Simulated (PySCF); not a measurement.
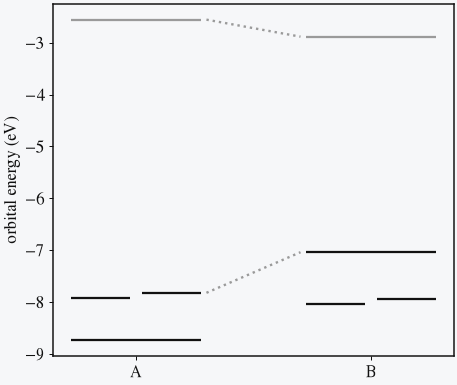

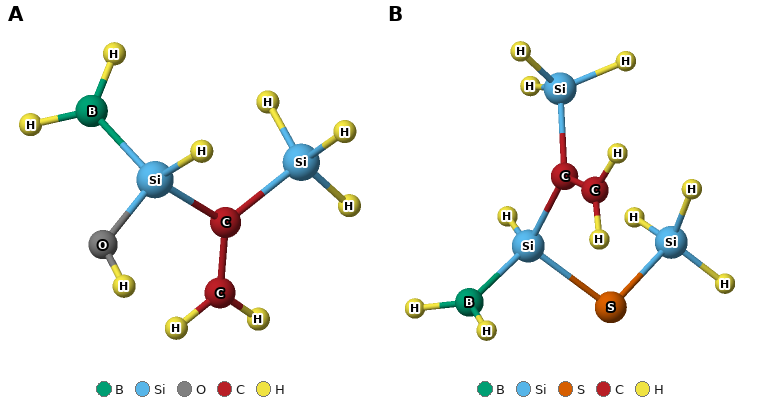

Related molecules: A is C₂H₉BOSi₂, SMILES B[Si@@H](O)C(=C)[SiH3]; B is C₂H₁₁BSSi₃, SMILES B[Si@H](S[SiH3])C(=C)[SiH3]. Frontier orbital energies, PBE0/def2-SVPD, PySCF, at a GFN2-xTB geometry (no frequency check); drawn are at most three filled levels and, in grey, the LUMO with any level within 0.03 eV of it; dotted lines join the HOMOs and the LUMOs.

**What does the change do to the frontier levels?**

From A to B the HOMO rises by 0.78 eV and the LUMO falls by 0.33 eV, so the separation goes from 5.27 to 4.16 eV.

Caveats, for all or some of the runs: one conformer of a flexible molecule; the tight-binding geometry is rougher than a DFT one and adds to the error.

Cost: of two timed runs behind this (TDDFT PBE0/def2-SVPD; inputs of 15 to 18 atoms), the shorter took 34 s of wall time and the longer 61 s, on one thread of Arm Neoverse V1. The hosts were shared with other jobs, which can slow a run.
